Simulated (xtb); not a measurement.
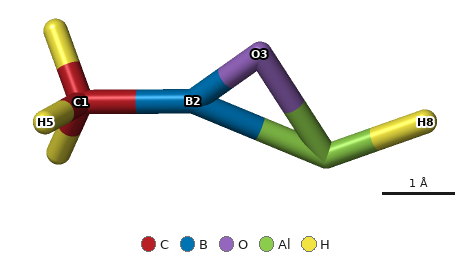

Fig. 1: The structure as given in the input (stick view, seen at a tilt; atoms are numbered from 1 in the order of the input). Sticks mark near contacts. Bond lengths as drawn: Al–B 2.02 Å, Al–H 1.55 Å, Al–O 1.89 Å, B–C 1.57 Å, B–O 1.28 Å and C–H 1.09 Å.

## Geometry relaxation, with input and output: CH$_{4}$AlBO (part 1 of 3)

System: CH$_{4}$AlBO, multiplicity 3, SMILES C[B]1[O][AlH]1.
Method: GFN2-xTB (xtb 6.7.1).

The input holds or restrains some coordinates. The geometry was optimised with GFN2-xTB.

### Input (geo.gen)
```
8 C
 C B O Al H
   1  1     -0.20503100      1.32313100     -0.34776400
   2  2      0.07845300     -0.18080000     -0.01329400
   3  3      0.85090600     -1.15251700     -0.32085300
   4  4     -0.28147500     -1.89239100      0.99854200
   5  5      0.58728300      1.95202800      0.05340400
   6  5     -1.14693300      1.67869300      0.06426100
   7  5     -0.22909100      1.48083400     -1.42389600
   8  5      0.43808900     -3.26607800      0.93370000
```

### File xtb.inp
```
$chrg 0
$spin 2
$constrain
   force constant=0.5
   angle: 3, 2, 4, 63.5
$end
```

Hardware: 1 thread of Arm Neoverse V1, 24 GiB of memory available, shared host.

Launched with:
```bash
xtb geo.gen --input xtb.inp --json -o normal > xtb.out 2> xtb.err
```

### Output
```
* xtb version 6.7.1
   ID    Z sym.   atoms
    1    6 C      1
    2    5 B      2
    3    8 O      3
    4   13 Al     4
    5    1 H      5-8
constraining angle 3 2 4 to   63.5000000°, actual value:   65.4429242°

           -------------------------------------------------
          |                Calculation Setup                |
           -------------------------------------------------

          program call               : xtb geo.gen --input xtb.inp --json -o normal
          coordinate file            : geo.gen
          omp threads                :                     1

           -------------------------------------------------
          |                 G F N 2 - x T B                 |
           -------------------------------------------------

      * Hamiltonian:
        H0-scaling (s, p, d)           1.850000    2.230000    2.230000
        zeta-weighting                 0.500000
      * Dispersion:
        s8                             2.700000
        a1                             0.520000
        a2                             5.000000
        s9                             5.000000
      * Repulsion:
        kExp                           1.500000    1.000000
        rExp                           1.000000
      * Coulomb:
        alpha                          2.000000
        third order                    shell-resolved
        anisotropic                    true
        a3                             3.000000
        a5                             4.000000
        cn-shift                       1.200000
        cn-exp                         4.000000
        max-rad                        5.000000

          ...................................................
          :                      SETUP                      :
          :.................................................:
          :  # basis functions                  26          :
          :  # atomic orbitals                  25          :
          :  # shells                           13          :
          :  # electrons                        20          :
          :  max. iterations                   250          :
          :  Hamiltonian                  GFN2-xTB          :
          :  restarted?                      false          :
          :  GBSA solvation                  false          :
          :  PC potential                    false          :
          :  electronic temp.          300.0000000     K    :
          :  accuracy                    1.0000000          :
          :  -> integral cutoff          0.2500000E+02      :
          :  -> integral neglect         0.1000000E-07      :
          :  -> SCF convergence          0.1000000E-05 Eh   :
          :  -> wf. convergence          0.1000000E-03 e    :
          :  Broyden damping             0.4000000          :
          :  net charge                          0          :
          :  unpaired electrons                  2          :
          ...................................................

 iter      E             dE          RMSdq      gap      omega  full diag
   1    -10.1304447 -0.101304E+02  0.891E+00    0.32       0.0  T
   2    -10.0025732  0.127872E+00  0.161E+01    0.88       1.0  T
   3    -10.3647569 -0.362184E+00  0.132E+01    0.09       1.0  T
   4    -10.0818513  0.282906E+00  0.134E+01    0.53       1.0  T
   5    -10.5007938 -0.418943E+00  0.511E+00    0.68       1.0  T
   6    -10.5518338 -0.510400E-01  0.303E+00    0.60       1.0  T
   7    -10.5605782 -0.874441E-02  0.216E+00    0.59       1.0  T
   8    -10.5655805 -0.500227E-02  0.125E+00    0.58       1.0  T
   9    -10.5699268 -0.434632E-02  0.748E-01    0.57       1.0  T
  10    -10.5699033  0.235476E-04  0.810E-01    0.57       1.0  T
  11    -10.5700538 -0.150528E-03  0.203E-01    0.57       1.0  T
  12    -10.5701162 -0.623623E-04  0.101E-01    0.57       1.0  T
  13    -10.5701205 -0.437229E-05  0.567E-02    0.56       1.0  T
  14    -10.5701221 -0.151905E-05  0.150E-02    0.56       2.4  T
  15    -10.5701221 -0.728062E-07  0.125E-02    0.56       2.8  T
  16    -10.5701222 -0.784642E-07  0.258E-03    0.56      13.7  T
  17    -10.5701222 -0.580521E-08  0.153E-03    0.56      23.2  T
  18    -10.5701222 -0.102413E-08  0.301E-04    0.56     117.3  T
  19    -10.5701222 -0.105604E-10  0.104E-04    0.56     338.5  T

   *** convergence criteria satisfied after 19 iterations ***

         #    Occupation            Energy/Eh            Energy/eV
      -------------------------------------------------------------
         1        2.0000           -0.6658426             -18.1185
       ...           ...                  ...                  ...
         5        2.0000           -0.4939588             -13.4413
         6        2.0000           -0.4736201             -12.8879
         7        2.0000           -0.4678319             -12.7304
         8        2.0000           -0.4525722             -12.3151
         9        2.0000           -0.4156153             -11.3095
        10        1.0000           -0.3215463              -8.7497
        11        1.0000           -0.2400189              -6.5312 (HOMO)
        12        0.0000           -0.2193700              -5.9694 (LUMO)
        13                         -0.1790542              -4.8723
        14                         -0.1488895              -4.0515
        15                         -0.1273171              -3.4645
        16                         -0.0793651              -2.1596
       ...                                ...                  ...
        25                          1.1546906              31.4207
      -------------------------------------------------------------
                  HL-Gap            0.0206488 Eh            0.5619 eV
             Fermi-level           -0.2991376 Eh           -8.1399 eV

 transition dipole moment (au) for excitation:          10          11
     X       Y       Z
  -0.3340  -1.4665   0.8855  total (au/Debye):    1.745   4.436
 dE (eV)             :    2.218
 oscillator strength :  0.23416E+00

 SCC (total)                   0 d,  0 h,  0 min,  0.005 sec
 SCC setup                      ...        0 min,  0.000 sec (  1.189%)
 Dispersion                     ...        0 min,  0.000 sec (  0.571%)
 classical contributions        ...        0 min,  0.000 sec (  0.131%)
 integral evaluation            ...        0 min,  0.001 sec (  9.367%)
 iterations                     ...        0 min,  0.003 sec ( 60.141%)
 molecular gradient             ...        0 min,  0.001 sec ( 16.098%)
 printout                       ...        0 min,  0.001 sec ( 12.242%)

         :::::::::::::::::::::::::::::::::::::::::::::::::::::
         ::                     SUMMARY                     ::
         :::::::::::::::::::::::::::::::::::::::::::::::::::::
         :: total energy             -10.460369021404 Eh    ::
         :: gradient norm              0.064810634123 Eh/a0 ::
         :: HOMO-LUMO gap              0.561883056683 eV    ::
         ::.................................................::
         :: SCC energy               -10.570122647236 Eh    ::
         :: -> isotropic ES            0.055232308182 Eh    ::
         :: -> anisotropic ES          0.002086433164 Eh    ::
         :: -> anisotropic XC          0.000024224816 Eh    ::
         :: -> dispersion             -0.003038374487 Eh    ::
         :: repulsion energy           0.109178667406 Eh    ::
         :: add. restraining           0.000574958426 Eh    ::
         :: total charge               0.000000000000 e     ::
         :::::::::::::::::::::::::::::::::::::::::::::::::::::

      -----------------------------------------------------------
     |                   =====================                   |
     |                        A N C O P T                        |
     |                   =====================                   |
     |               Approximate Normal Coordinate               |
     |                Rational Function Optimizer                |
      -----------------------------------------------------------

          ...................................................
          :                      SETUP                      :
          :.................................................:
          :   optimization level            normal          :
          :   max. optcycles                   200          :
          :   ANC micro-cycles                  20          :
          :   degrees of freedom                18          :
          :.................................................:
          :   RF solver                   davidson          :
          :   write xtbopt.log                true          :
          :   linear?                        false          :
          :   energy convergence         0.5000000E-05 Eh   :
          :   grad. convergence          0.1000000E-02 Eh/α :
          :   maximum RF displ.          1.0000000          :
          :   Hlow (freq-cutoff)         0.1000000E-01      :
          :   Hmax (freq-cutoff)         5.0000000          :
          :   S6 in model hess.         20.0000000          :
          ...................................................

generating ANC from exact Hessian ...
Using Lindh-Hessian (1995)
 Shifting diagonal of input Hessian by    8.3090210020596526E-003
 Lowest  eigenvalues of input Hessian
    0.000000    0.000000    0.000000    0.000000    0.000000    0.000000
    0.010000    0.013200    0.019773    0.036693    0.044000    0.070739
    0.101894    0.116862    0.137116    0.142282    0.257844    0.356633
 Highest eigenvalues
    0.621831    0.847490    1.022701    1.093785    1.133705    1.879072

........................................................................
.............................. CYCLE    1 ..............................
........................................................................

 iter      E             dE          RMSdq      gap      omega  full diag
   1    -10.5701222 -0.105701E+02  0.568E-05    0.56       0.0  T
   2    -10.5701222 -0.975220E-12  0.365E-05    0.56     969.2  T
   3    -10.5701222  0.461853E-13  0.279E-05    0.56    1268.0  T
     SCC iter.                  ...        0 min,  0.001 sec
     gradient                   ...        0 min,  0.001 sec
 * total energy  :   -10.4603690 Eh     change       -0.1111111E-10 Eh
   gradient norm :     0.0648106 Eh/α   predicted     0.0000000E+00 (-100.00%)
   displ. norm   :     0.3871918 α      lambda       -0.1332739E-01
   maximum displ.:     0.3003961 α      in ANC's #4, #6, #7, ...

........................................................................
.............................. CYCLE    2 ..............................
........................................................................

 iter      E             dE          RMSdq      gap      omega  full diag
   1    -10.5715214 -0.105715E+02  0.874E-01    0.86       0.0  T
   2    -10.5717073 -0.185912E-03  0.571E-01    0.88       1.0  T
   3    -10.5717182 -0.109517E-04  0.373E-01    0.88       1.0  T
   4    -10.5717018  0.163803E-04  0.155E-01    0.88       1.0  T
   5    -10.5717228 -0.210067E-04  0.546E-02    0.88       1.0  T
   6    -10.5717249 -0.202043E-05  0.150E-02    0.88       2.4  T
   7    -10.5717250 -0.127645E-06  0.694E-03    0.88       5.1  T
   8    -10.5717250  0.599087E-08  0.415E-03    0.88       8.5  T
   9    -10.5717250 -0.246544E-07  0.109E-03    0.88      32.3  T
  10    -10.5717250 -0.160855E-08  0.290E-04    0.88     122.0  T
  11    -10.5717250 -0.162519E-10  0.179E-04    0.88     198.0  T
     SCC iter.                  ...        0 min,  0.001 sec
     gradient                   ...        0 min,  0.001 sec
 * total energy  :   -10.4700881 Eh     change       -0.9719073E-02 Eh
   gradient norm :     0.0251045 Eh/α   predicted    -0.7662701E-02 ( -21.16%)
   displ. norm   :     0.4057120 α      lambda       -0.6114773E-02
   maximum displ.:     0.3599239 α      in ANC's #4, #6, #7, ...

........................................................................
.............................. CYCLE    3 ..............................
........................................................................
```

Run time: the xtb run behind this (8 atoms in its input) took 0.05 s (wall time) on one thread of Arm Neoverse V1. The machine was shared with other jobs, which can slow a run.
